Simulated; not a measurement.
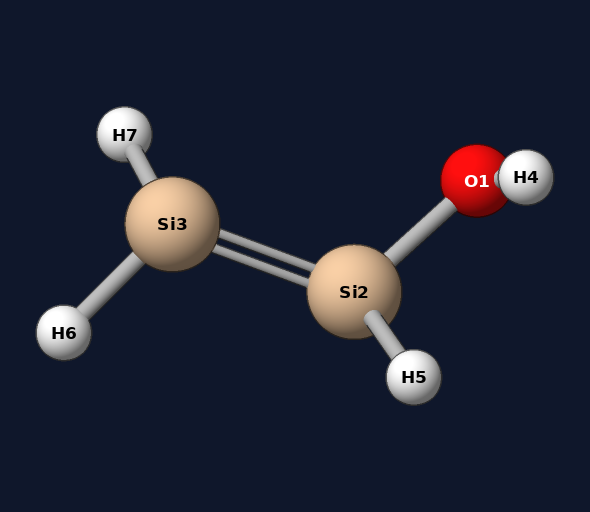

The questions are on Mulliken charges. Geometry: atoms displaced at random (about 0.1 Å) from a stationary point of GFN2-xTB. Properties computed with RKS ωB97M-V/def2-TZVPP.

List the Mulliken charges.

| atom | value (e) |
| --- | --- |
| O1 | −0.26 |
| Si2 | 0.32 |
| Si3 | 0.00 |
| H4 | 0.02 |
| H5 | −0.05 |
| H6 | −0.03 |
| H7 | −0.01 |

Mulliken values depend strongly on the basis set and can even reverse the polarity of a bond.

The wB97M-V/def2-TZVPP run behind this (7 atoms in its input) took 4.2 s of wall time on 4 threads (processor not recorded). The program was a development build.
